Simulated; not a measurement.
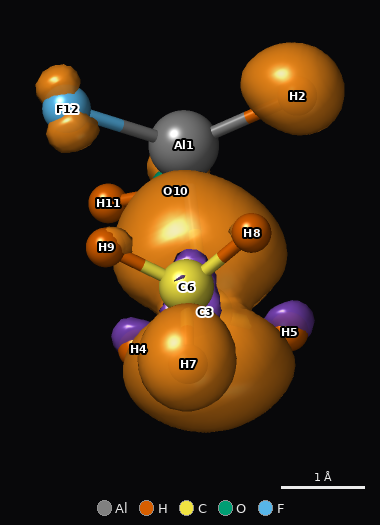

*C₂H₇AlFO (doublet). Isosurfaces of the spin density at +0.02 (orange) and −0.02 e/Å³ (purple), seen at an oblique angle.*

Level of theory: UKS PBE0-D4/def2-SVP.

```yaml
atoms:
  - { symbol: Al, position_ang: [-0.2754, 0.2945, 0.4287] }
  - { symbol: H, position_ang: [-0.3102, 1.8753, 0.3542] }
  - { symbol: C, position_ang: [1.6996, 0.1107, -0.8304] }
  - { symbol: H, position_ang: [1.5180, -0.9641, -0.9610] }
  - { symbol: H, position_ang: [1.3861, 0.7414, -1.6706] }
  - { symbol: C, position_ang: [2.8042, 0.5589, 0.0506] }
  - { symbol: H, position_ang: [3.7748, 0.4064, -0.4638] }
  - { symbol: H, position_ang: [2.7325, 1.6313, 0.2865] }
  - { symbol: H, position_ang: [2.8324, -0.0130, 0.9890] }
  - { symbol: O, position_ang: [-1.3751, -0.5905, -0.5296] }
  - { symbol: H, position_ang: [-1.6123, -1.5091, -0.3954] }
  - { symbol: F, position_ang: [0.3538, -0.4401, 1.8024] }
```

> Where is the unpaired spin?

The unpaired spin (1 electron) lies mostly on C3 (about 0.6) and Al1 (about 0.1), in electrons by Hirshfeld's partition.

Run time: the PBE0-D4/def2-SVP relaxation behind this (12 atoms in its input) needed 30 s of wall time on 4 threads of Arm Neoverse V2, with a peak memory of 0.33 GiB. The host was shared, so the time is rough. The program was a development build.
